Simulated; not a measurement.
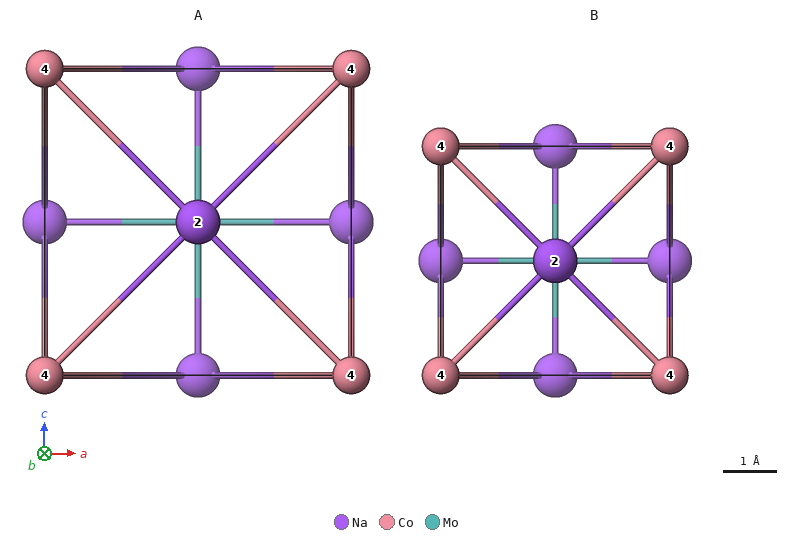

Two geometries of a crystal of Na3CoMo (built on the cubic perovskite type) (coarse preliminary run), drawn at one scale. One is the start of a relaxation, the other its converged end. A ball-and-stick model of the cell of the calculation, seen along the b axis.

All numbers below come from an electronic-structure code, DFT PBE, scalar-relativistic, plane waves, PAW. Set-up: plane-wave cutoff 420 eV; k-point mesh 4 × 4 × 4; occupations gaussian; smearing width 0.1 eV; collinear spin; cell and atoms relaxed; force threshold 0.04 eV/Å; at most 70 steps.

Question: Which one is relaxed?

Answer: Structure A is the relaxed one. Case: cubic perovskite type (Pm-3m, No. 221). No atom moves by more than 0.005 Å relative to the cell. The drawn cell changes as follows: a = b = c 4.351 → 5.825 Å (+33.9 %); the volume changes by +139.9 %. Some distances before and after: Co–Na 3.077 → 4.119 Å, Na–Na 3.077 → 4.119 Å, Mo–Na 2.176 → 2.912 Å. The space group stays Pm-3m (No. 221). After 10 accepted moves (13 points after the start) the energy has fallen by 6.097 eV per cell of the calculation. All forces vanish by symmetry, so only the cell relaxes. Pressure: 34.62 GPa at the start and 0.01 GPa at the end. At 3 points the geometry stayed and the basis and grid were re-selected for the new cell (energy shift of 0.540 eV per cell of the calculation at most each time).

The PBE cell relaxation behind this (5 atoms in its input) took 1.9 min on one thread of Arm Neoverse V1, with a peak memory of 0.51 GiB. Launch command: `dft run input.yaml --threads 1 --pin off --max-ram 2560MiB --backend cpu --events-out ev --progress --plain --runs-dir out`. The host was shared with other jobs. The program was a development build.
